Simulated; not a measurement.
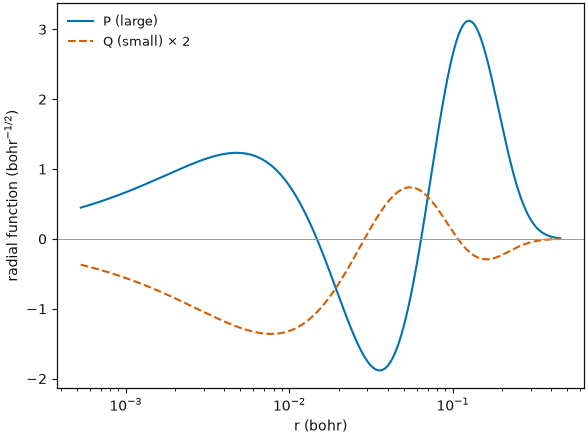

Am⁸⁰⁺ (Z = 95, 15 electrons) in the configuration [Ne] 3s2 3p3 (3p1/2: 2, 3p3/2: 1). Theory: Dirac Kohn-Sham, BLYP, spin-unpolarised, spherical densities, point nucleus (computed with the in-house radial solver).

The plot shows the large and small radial components of one occupied spinor.

Question: Which spinor (n, l, j) is it?

Answer: It is 3s1/2. The spinor has κ = −1: the large component has l = 0 and 2 radial nodes (r = 0.0147 and 0.0639 bohr), the small one has l = 1. The small component carries 1.3 % of the norm; ⟨r⟩ = 0.131 bohr and the eigenvalue is −12.45 keV. The nodes of P give n − l − 1 and its extent picks the shell; Q has as many nodes as P for κ < 0 and one more for κ > 0.

The run behind this took 0.07 s of wall time on one thread (processor not recorded).
